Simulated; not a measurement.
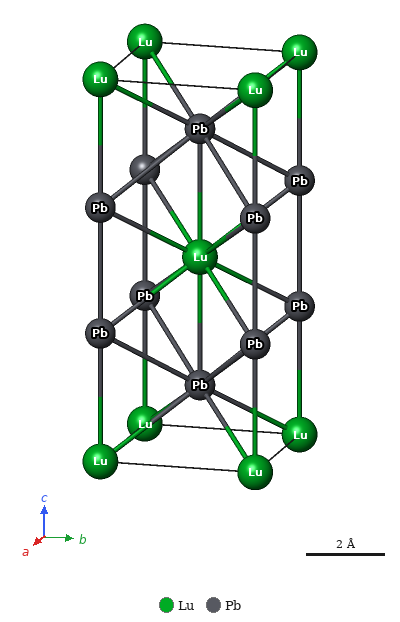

*The input geometry (ball-and-stick view of the cell 2 times as large as that of the calculation, set on its symmetry axes, seen slightly off an axis).*

**Run report: LuPb2, single-point calculation**

LuPb2 (I4/mmm, 3 atoms in the cell), computed with DFT r2SCAN, spin-orbit coupling, plane waves, PAW.

It belongs to a series of runs on one base structure; here: volume × 0.96, atoms carried along. Figures and captions count atoms from 1; the log counts them from 0 in places.

**Input file**
```yaml
crystal:
  lattice:
    - [-2.0673147092, 2.0673147092, 5.0598404363]
    - [2.0673147092, -2.0673147092, 5.0598404363]
    - [2.0673147092, 2.0673147092, -5.0598404363]
  atoms:
    - { symbol: Lu, position: [0.0, 0.0, 0.0] }
    - { symbol: Pb, position: [0.3353, 0.3353, 0.0] }
    - { symbol: Pb, position: [0.6647, 0.6647, 0.0] }
basis:
  ecutwfc: 500
  ecutrho_ratio: 4
kpoints:
  mp_grid: { grid: [6, 6, 6] }
hamiltonian:
  xc: r2scan
scf:
  occupations: { method: gaussian, width: 0.05 }
output:
  forces: true
  stress: true
  eigenvalues: true
  populations: true
  hubbard: { sites: [{ species: Lu, l: f }] }
  topological_invariants: true
magnetization:
  noncollinear: true
  spin_orbit: true
```

Run on 4 threads of Intel Xeon (Sapphire Rapids), 192 GiB of memory available, shared host.

Command:
```bash
dft run input.yaml --threads 4 --pin off --max-ram 9216MiB --backend cpu --events-out ev --progress --plain --runs-dir out
```

**The program's output**
```
Lu: projections on atomic orbitals take those of the free atom [Kr 4d10] 4f14 5s2 5p6 5d1 6s2, of charge +0.00 (hamiltonian.pseudopotentials.projection_atoms); the dataset's partial waves leave at most 6.8e-7 of an orbital's norm unspanned inside its sphere
band count auto-derived: 80 (N_el = 53.0; filled up to band 53; 64 without output.topological_invariants, output.pair_interaction, output.eigenstates.de_dk, output.active_space.bands or, under a hybrid functional, output.transmission)
Engine: dft, x86_64-unknown-linux-gnu
Pseudopotentials: kind: paw_fr
Pseudopotential: Lu, paw_fr, valence charge 25, recommended cutoff 500 eV (meta_gga), Lu.paw#standard-fr
Pseudopotential: Pb, paw_fr, valence charge 14, recommended cutoff 500 eV (meta_gga), Pb.paw#standard-fr
Functional definition: r2SCAN
  parameter k0 = 0.174
  parameter k1 = 0.065
  parameter a1 = 4.9479
  exchange = r2scan_x(k0 = k0, k1 = k1, a1 = a1)
  correlation = r2scan_c
non-collinear run that drives no moment, with spin-orbit: no starting moment large enough to seed its density (crystal.atoms[].spin), no starting occupations that ask for one, no magnetisation constraint and no magnetic field, so the semilocal B_xc is pinned to zero
Crystal: 3 atoms, lattice volume = 86.499 Å³
Basis set: ecut = 500 eV, 2187 PW (Γ), exchange–correlation on 180×180×180 points (64 copies of the dense FFT grid, shifted against one another)
Bands: 80, of which v1, the nominal top of the filled ones, is band 53 counted from 1 (52 counted from 0)
Symmetry: 16 space group operations + 16 with time reversal
Magnetic group: BNS 139.532 (UNI 1192), of the structure as read, at distance tolerance 4.4e-5 Å
k-points: 30 of 216
Projection manifold: j_resolved (fully-relativistic pseudo-atomic orbitals)
Non-local potential: Lu, projectors of the file, l = 0: 3, l = 1: 4, l = 2: 4, l = 3: 6
Non-local potential: Pb, projectors of the file, l = 0: 2, l = 1: 4, l = 2: 4, l = 3: 4
PAW form: soft (Blöchl's): semilocal exchange-correlation on the pseudo side does not see the compensation charge
PAW frozen core: Lu, regenerated for the run's functional (the file was generated under x = pbe(κ = 0.804, μ = 0.2195149727645171), c = pbe(β = 0.06672455060314922))
PAW frozen core: Pb, regenerated for the run's functional (the file was generated under x = pbe(κ = 0.804, μ = 0.2195149727645171), c = pbe(β = 0.06672455060314922))
PAW one-centre angular grid: Lu, 974 points (default); XC on 224 Gauss nodes
PAW one-centre angular grid: Pb, 590 points (default); XC on 303 of its mesh's 2897 points in the sphere
Initial density: superposition of atomic densities (chi_scale 0.1, normalization cell, long waves kept (reshape's long-wave potential 0.00 eV rms))
Initial wavefunctions: pseudopotential atomic-orbital guess
Functional: x = r2scan, c = r2scan; τ floored in thin density (d = 2e-4 eV/Å³)
SCF iter   1: F=—  HF=-38497.720593 eV  |F-HF|=—  |Δ(HF+E_count)|=         —  Δρ=7.80e-2  dr2=1.37e1  dr2_τ=9.29e-2  dr2_m=0.00e0 (ungated)  ethr=3.10e-3  |M|=0.00e0 ∫|m|=0.00e0 μB  |m|>n=0.0e0 m-floor=0.0e0 τ_xc=0.0e0  β_m=0.30  ⟨swp⟩=7.2  Hψ=6408  notcnv=0  defer=308
preconditioner: auto → Kerker (q_TF=auto, 2.514 Å⁻¹)  [metal: Δε(μ)=0.044 eV  Ē_g=16.724 eV  σ=0.050 eV  W_gap=0.43  n_scr=32 (ndim 8)  ℏωp=26.8 eV  f_vac=0.000  D(μ)=2.78/eV (n_scr^D=22)]
spin=Noncollinear: Kerker preconditioning applied to the charge; magnetization (m_x, m_y, m_z) channels mix plain (no charge-response kernel on spin).
SCF iter   2: F=—  HF=-38495.608922 eV  |F-HF|=—  |Δ(HF+E_count)|=    2.11e0  Δρ=4.60e-2  dr2=5.27e0  dr2_τ=8.40e-3  dr2_m=0.00e0 (ungated)  ethr=3.10e-3  |M|=0.00e0 ∫|m|=0.00e0 μB  |m|>n=0.0e0 m-floor=0.0e0 τ_xc=0.0e0  β_m=0.44  ⟨swp⟩=3.0  Hψ=2330  notcnv=0  defer=590
SCF iter   3: F=—  HF=-38494.557616 eV  |F-HF|=—  |Δ(HF+E_count)|=    1.05e0  Δρ=2.11e-2  dr2=9.87e-1  dr2_τ=4.12e-3  dr2_m=0.00e0 (ungated)  ethr=3.10e-3  |M|=0.00e0 ∫|m|=0.00e0 μB  |m|>n=0.0e0 m-floor=0.0e0 τ_xc=0.0e0  β_m=0.41  ⟨swp⟩=4.1  Hψ=1888  notcnv=0  defer=590
SCF iter   4: F=—  HF=-38494.372127 eV  |F-HF|=—  |Δ(HF+E_count)|=   1.85e-1  Δρ=7.79e-3  dr2=8.28e-2  dr2_τ=2.62e-4  dr2_m=0.00e0 (ungated)  ethr=1.86e-3  |M|=0.00e0 ∫|m|=0.00e0 μB  |m|>n=0.0e0 m-floor=0.0e0 τ_xc=0.0e0  β_m=0.71  ⟨swp⟩=3.2  Hψ=2353  notcnv=0  defer=606
SCF iter   5: F=—  HF=-38494.433728 eV  |F-HF|=—  |Δ(HF+E_count)|=   6.16e-2  Δρ=4.05e-3  dr2=3.03e-2  dr2_τ=1.57e-3  dr2_m=0.00e0 (ungated)  ethr=1.56e-4  |M|=0.00e0 ∫|m|=0.00e0 μB  |m|>n=0.0e0 m-floor=0.0e0 τ_xc=0.0e0  β_m=0.75  ⟨swp⟩=3.3  Hψ=2403  notcnv=0  defer=618
SCF iter   6: F=—  HF=-38494.424464 eV  |F-HF|=—  |Δ(HF+E_count)|=   9.26e-3  Δρ=1.24e-3  dr2=2.44e-3  dr2_τ=6.66e-6  dr2_m=0.00e0 (ungated)  ethr=5.72e-5  |M|=0.00e0 ∫|m|=0.00e0 μB  |m|>n=0.0e0 m-floor=0.0e0 τ_xc=0.0e0  β_m=0.88  ⟨swp⟩=2.1  Hψ=2255  notcnv=0  defer=626
SCF iter   7: F=—  HF=-38494.424689 eV  |F-HF|=—  |Δ(HF+E_count)|=   2.25e-4  Δρ=4.19e-4  dr2=2.52e-4  dr2_τ=1.35e-6  dr2_m=0.00e0 (ungated)  ethr=4.60e-6  |M|=0.00e0 ∫|m|=0.00e0 μB  |m|>n=0.0e0 m-floor=0.0e0 τ_xc=0.0e0  β_m=0.94  ⟨swp⟩=2.0  Hψ=1681  notcnv=0  defer=626
SCF iter   8: F=—  HF=-38494.424708 eV  |F-HF|=—  |Δ(HF+E_count)|=   1.95e-5  Δρ=1.15e-4  dr2=2.22e-5  dr2_τ=3.35e-7  dr2_m=0.00e0 (ungated)  ethr=4.76e-7  |M|=0.00e0 ∫|m|=0.00e0 μB  |m|>n=0.0e0 m-floor=0.0e0 τ_xc=0.0e0  β_m=0.97  ⟨swp⟩=2.0  Hψ=1681  notcnv=0  defer=626
SCF iter   9: F=—  HF=-38494.424763 eV  |F-HF|=—  |Δ(HF+E_count)|=   5.43e-5  Δρ=4.49e-5  dr2=1.18e-6  dr2_τ=2.66e-8  dr2_m=0.00e0 (ungated)  ethr=4.19e-8  |M|=0.00e0 ∫|m|=0.00e0 μB  |m|>n=0.0e0 m-floor=0.0e0 τ_xc=0.0e0  β_m=0.98  ⟨swp⟩=2.0  Hψ=1686  notcnv=0  defer=626
SCF iter  10: F=—  HF=-38494.424763 eV  |F-HF|=—  |Δ(HF+E_count)|=   3.86e-7  Δρ=1.57e-5  dr2=3.63e-7  dr2_τ=7.78e-9  dr2_m=0.00e0 (ungated)  ethr=2.23e-9  |M|=0.00e0 ∫|m|=0.00e0 μB  |m|>n=0.0e0 m-floor=0.0e0 τ_xc=0.0e0  β_m=0.99  ⟨swp⟩=2.0  Hψ=1686  notcnv=0  defer=626
SCF iter  11: F=-38494.424763 eV  HF=-38494.424763 eV  |F-HF|=2.21e-8  |Δ(HF+E_count)|=   3.68e-8  Δρ=4.92e-6  dr2=3.02e-8  dr2_τ=2.51e-10  dr2_m=0.00e0 (ungated)  ethr=1.89e-10  |M|=0.00e0 ∫|m|=0.00e0 μB  |m|>n=0.0e0 m-floor=0.0e0 τ_xc=0.0e0  ⟨swp⟩=14.7  Hψ=9242  notcnv=0
Converged-ψ floor refinement (derivative, response, wavefunction or occupation consumer): ⟨swp⟩=10.5  Hψ=10939  notcnv=0
SCF 1 converged in 11 iterations: F = -38494.424763 eV  dr2 = 3.02e-8
  greatest PAW one-centre occupation: 0.996 electrons in one spin orbital (limit 2), on the Lu atom at site 0 (counted from 0), in its partial waves of l = 0
```

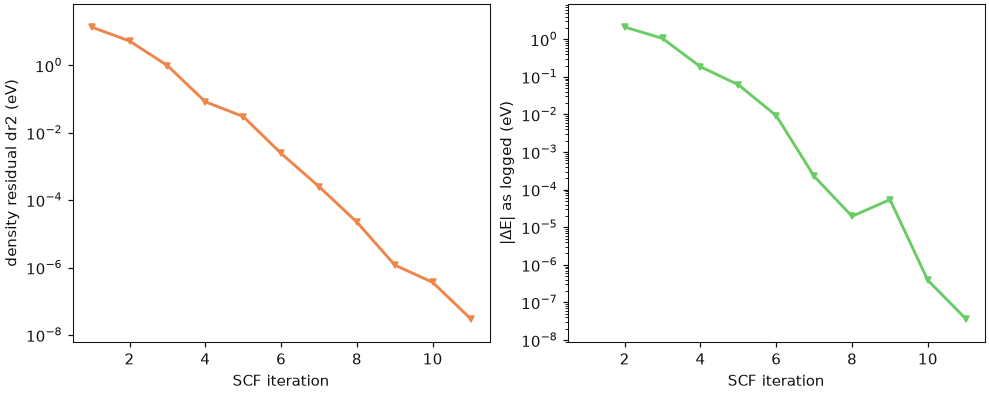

*Convergence of the self-consistent field: density residual dr2 and size of the energy change against the SCF iteration.*

The residual falls at every step.

```
SCF converged after 11 iterations
Magnetization: |M| = 0.0000 μB,  M = (+0.0000, +0.0000, +0.0000) μB
Absolute magnetization: 0.0000 μB (∫|m|)
  site 0: m = (+0.0000, +0.0000, +0.0000) μB, |m| = 0.0000 μB  (R = 1.39 Å)
  site 1: m = (+0.0000, +0.0000, +0.0000) μB, |m| = 0.0000 μB  (R = 1.38 Å)
  site 2: m = (+0.0000, +0.0000, +0.0000) μB, |m| = 0.0000 μB  (R = 1.38 Å)
Free energy (F): -38494.424763 eV
Harris-Foulkes:  -38494.424763 eV  (|F-HF|=2.21e-8)
Internal energy: -38494.419995 eV  (E = F + TS)
E sigma→0 (E₀):  -38494.422379 eV
Entropy (-TS):   -0.004768 eV (-1.589 meV/atom)
Fermi energy:    12.249438 eV
--- Per-component energies (eV) ---
  E_band       = -113.439109
  E_kinetic    = 999.060384
  E_local      = -9208.385508  (includes V_loc(G=0)·N_el)
  E_nonlocal   = 1271.811749
  E_hartree    = 3850.580576
  E_xc         = -628.232186
  E_vxc        = -580.323758  (∫ρ·V_xc dr)
  E_paw        = -28166.919415  (= ΣΔE_a)
  E_vpaw       = -334.356258  (= ΣTr[D̂ρ^β])
  E_aug_tail   = 0.000046  (compensation charges beyond the density's cutoff)
  E_vtau       = 37.607884  (kinetic-family band-sum trace: ∫τ·v_τ [+ j·A + Jᵃ·Aᵃ] dr)
  E_ewald      = -6614.882023
  E_core_change = 2.546383  (= ΣΔE_core)
  E_smearing   = -0.004768  (= −TS)
  E_closure    = -0.000000  (closes the sum)
  Σ components = -38494.424763   (vs F -38494.424763, Δ=0.00e0)
--- Forces (eV/Å), atoms counted from 1 ---
  atom   1  Lu     0.00000000    -0.00000000    -0.00000000
  atom   2  Pb     0.00000000    -0.00000000     0.26549129
  atom   3  Pb    -0.00000000     0.00000000    -0.26549129
  max |Σ_I F_I| component: 1.39e-17 eV/Å
--- Stress (GPa, compression-positive) ---
       -2.295165      -0.000000       0.000000
       -0.000000      -2.295165       0.000000
        0.000000      -0.000000      -0.453664
  P = ⅓ Tr σ = -1.6813 GPa (-16.813 kbar)
--- Band table (eV; the first three rows and the last of 30) ---
  k-point 0: bands = ["-46.4639", "-46.4639", "-21.4852", "-21.4852", "-14.6437", "-14.6437", "-14.5976", "-14.5976", "-6.3616", "-6.3616", "-6.3513", "-6.3513", "-6.3022", "-6.3022", "-6.2949", "-6.2949", "-3.8260", "-3.8260", "-3.8022", "-3.8022", "-3.7750", "-3.7750", "-3.7335", "-3.7335", "-3.7310", "-3.7310", "-3.6472", "-3.6472", "0.9038", "0.9038", "5.5138", "5.5138", "5.5672", "5.5672", "5.5720", "5.5720", "6.0970", "6.0970", "7.0950", "7.0950", "7.0970", "7.0970", "7.0984", "7.0984", "7.1421", "7.1421", "8.7243", "8.7243", "11.2885", "11.2885", "12.1286", "12.1286", "12.6385", "12.6385", "13.1641", "13.1641", "14.8117", "14.8117", "15.4086", "15.4086", "15.4845", "15.4845", "15.7467", "15.7467", "17.3794", "17.3794", "17.6808", "17.6808", "17.9232", "17.9232", "18.1627", "18.1627", "22.0150", "22.0150", "22.9451", "22.9451", "24.1137", "24.1137", "24.7341", "24.7341"]
  k-point 1: bands = ["-46.4635", "-46.4635", "-21.4880", "-21.4880", "-14.6461", "-14.6461", "-14.6105", "-14.6105", "-6.3612", "-6.3612", "-6.3428", "-6.3428", "-6.3095", "-6.3095", "-6.2930", "-6.2930", "-3.8351", "-3.8351", "-3.8139", "-3.8139", "-3.7655", "-3.7655", "-3.7373", "-3.7373", "-3.6932", "-3.6932", "-3.6563", "-3.6563", "1.4199", "1.4199", "5.4813", "5.4813", "5.5657", "5.5657", "5.5715", "5.5715", "5.8078", "5.8078", "7.0896", "7.0896", "7.0945", "7.0945", "7.0989", "7.0989", "7.1209", "7.1209", "9.1138", "9.1138", "10.6984", "10.6984", "11.3839", "11.3839", "11.9626", "11.9626", "12.2720", "12.2720", "14.5152", "14.5152", "15.4164", "15.4164", "15.8790", "15.8790", "16.9001", "16.9001", "17.2950", "17.2950", "18.1992", "18.1992", "18.8661", "18.8661", "20.0395", "20.0395", "20.4499", "20.4499", "22.2922", "22.2922", "23.4204", "23.4204", "24.6940", "24.6940"]
  k-point 2: bands = ["-46.4628", "-46.4628", "-21.4935", "-21.4935", "-14.6510", "-14.6510", "-14.6349", "-14.6349", "-6.3594", "-6.3594", "-6.3320", "-6.3320", "-6.3170", "-6.3170", "-6.2864", "-6.2864", "-3.8325", "-3.8325", "-3.8108", "-3.8108", "-3.7778", "-3.7778", "-3.7204", "-3.7204", "-3.6981", "-3.6981", "-3.6349", "-3.6349", "2.7234", "2.7234", "5.1419", "5.1419", "5.5635", "5.5635", "5.5718", "5.5718", "5.6229", "5.6229", "7.0863", "7.0863", "7.0947", "7.0947", "7.1001", "7.1001", "7.1189", "7.1189", "8.7386", "8.7386", "9.4123", "9.4123", "10.8364", "10.8364", "11.5071", "11.5071", "11.9421", "11.9421", "14.7956", "14.7956", "15.4242", "15.4242", "16.1255", "16.1255", "16.5647", "16.5647", "17.2369", "17.2369", "17.2864", "17.2864", "18.3799", "18.3799", "20.8360", "20.8360", "22.5885", "22.5885", "23.3883", "23.3883", "23.7672", "23.7672", "23.9360", "23.9360"]
  k-point 29: bands = ["-46.4639", "-46.4639", "-21.4854", "-21.4854", "-14.6458", "-14.6458", "-14.5972", "-14.5972", "-6.3561", "-6.3561", "-6.3411", "-6.3411", "-6.3347", "-6.3347", "-6.2990", "-6.2990", "-3.8690", "-3.8690", "-3.8262", "-3.8262", "-3.7657", "-3.7657", "-3.7388", "-3.7388", "-3.6926", "-3.6926", "-3.6038", "-3.6038", "2.0046", "2.0046", "3.3437", "3.3437", "5.5615", "5.5615", "5.5668", "5.5668", "5.5714", "5.5714", "7.0831", "7.0831", "7.0931", "7.0931", "7.0961", "7.0961", "7.0974", "7.0974", "10.9397", "10.9397", "11.1037", "11.1037", "12.5236", "12.5236", "12.5424", "12.5424", "13.9064", "13.9064", "14.3997", "14.3997", "14.5171", "14.5171", "15.4159", "15.4159", "15.4174", "15.4174", "17.8611", "17.8611", "19.5419", "19.5419", "19.7020", "19.7020", "20.2737", "20.2737", "20.9708", "20.9708", "21.2035", "21.2035", "21.5888", "21.5888", "21.8534", "21.8534"]
--- Löwdin populations: 3 sites ---
  site symbol       q [e]
     0     Lu     24.4815
     1     Pb     14.1866
     2     Pb     14.1866
  spilling = 0.002744 (of n_electrons = 53.000000)
--- Occupation matrices: 1 shell (Löwdin-built; ε = 2.00e-2, provisional) ---
  Lu0 f_4F: site group D4h (4/mmm)
  Lu0 f_4F spinor Tr n = 13.9952  λ = 0.999 0.999 0.999 0.999 1.000 1.000 1.000 1.000 1.000 1.000 1.000 1.000 1.000 1.000  [14× z3 0.14 E3/2u(0.57)]
  Tr n, λ and their labels are of the run-group-symmetrised matrices; stabiliser: 32 of 32 elements of G0×{1,Θ} (closed), max defect 7.5e-15 at τ = 4.2e-3
--- Topological invariants of the lowest 53 bands, as many as the electrons (of this functional, at the state reached) ---
  no Z2 indices: the filled and the empty bands touch
  bands 53 and 54 are not found separated in these cells of the mesh, within one of each symmetry-equivalent set of those that the search began with, neighbours on one line: 63
    smallest gap kept 0 eV, known to 1.0e-3 eV, at k = (0.3333, 0.5000, 0.3333) in reciprocal vectors, cells: 63
  smallest direct gap kept (no minimum is searched for): 0 eV, known to 1.0e-3 eV, at k = (0.0000, 0.0000, 0.0000) in reciprocal vectors
  plane       ν
  k1 = 0      –   in a cell that reaches it, or an image of one, bands 53 and 54 touch: smallest gap kept 0 eV, known to 1.0e-3 eV, at k = (0.0000, 0.0000, 0.0000) in reciprocal vectors
  k1 = 1/2    –   in a cell that reaches it, or an image of one, bands 53 and 54 touch: smallest gap kept 0 eV, known to 1.0e-3 eV, at k = (0.0000, 0.5000, 0.0000) in reciprocal vectors
  k2 = 0      –   in a cell that reaches it, or an image of one, bands 53 and 54 touch: smallest gap kept 0 eV, known to 1.0e-3 eV, at k = (0.0000, 0.0000, 0.0000) in reciprocal vectors
  k2 = 1/2    –   in a cell that reaches it, or an image of one, bands 53 and 54 touch: smallest gap kept 0 eV, known to 1.0e-3 eV, at k = (0.0000, 0.5000, 0.0000) in reciprocal vectors
  k3 = 0      –   in a cell that reaches it, or an image of one, bands 53 and 54 touch: smallest gap kept 0 eV, known to 1.0e-3 eV, at k = (0.0000, 0.0000, 0.0000) in reciprocal vectors
  k3 = 1/2    –   in a cell that reaches it, or an image of one, bands 53 and 54 touch: smallest gap kept 0 eV, known to 1.0e-3 eV, at k = (0.0000, 0.0000, 0.5000) in reciprocal vectors
```

**File populations.tsv**
```
# site	symbol	l	j	q
# orbitals = lowdin
# n_electrons = 53.000000
# spilling = 0.002744
# projection_atom_Lu: [Kr 4d10] 4f14 5s2 5p6 5d1 6s2
0	Lu	0_5S	0.5	1.985744
0	Lu	0_6S	0.5	0.527281
0	Lu	1_5P	0.5	1.997291
0	Lu	1_5P	1.5	3.991344
0	Lu	2_5D	1.5	0.825211
0	Lu	2_5D	2.5	1.159362
0	Lu	3_4F	2.5	5.998359
0	Lu	3_4F	3.5	7.996862
1	Pb	0_6S	0.5	1.624456
1	Pb	1_6P	0.5	1.062560
1	Pb	1_6P	1.5	1.520315
1	Pb	2_5D	1.5	3.992784
1	Pb	2_5D	2.5	5.986452
2	Pb	0_6S	0.5	1.624456
2	Pb	1_6P	0.5	1.062560
2	Pb	1_6P	1.5	1.520315
2	Pb	2_5D	1.5	3.992784
2	Pb	2_5D	2.5	5.986452
```

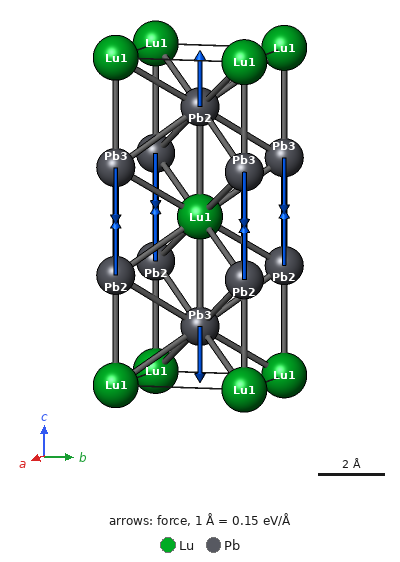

*Forces on the atoms as blue arrows (ball-and-stick view of the cell 2 times as large as that of the calculation, set on its symmetry axes, seen slightly off an axis; atoms are numbered from 1 in the order of the input).*

The largest act on Pb2, Pb3 (0.27 eV/Å). The geometry is not a stationary point of this energy.

**Key numbers**

| quantity | value |
| --- | --- |
| outcome | converged |
| space group (tolerance 0.01 Å) | I4/mmm (139) |
| electrons treated | 53 |
| free energy | −38494.4248 eV |
| Fermi energy | 12.249 eV |
| gap on the k-point mesh | none (metallic) |
| net moment of the cell | 0.00 μB |
| integrated absolute moment | 0.00 μB |
| pressure | −1.68 GPa |
| largest force (length of the vector) | 0.265 eV/Å |
| wall time | 28 s (CPU time 1.7 min) |
| peak memory | 1.5 GiB |
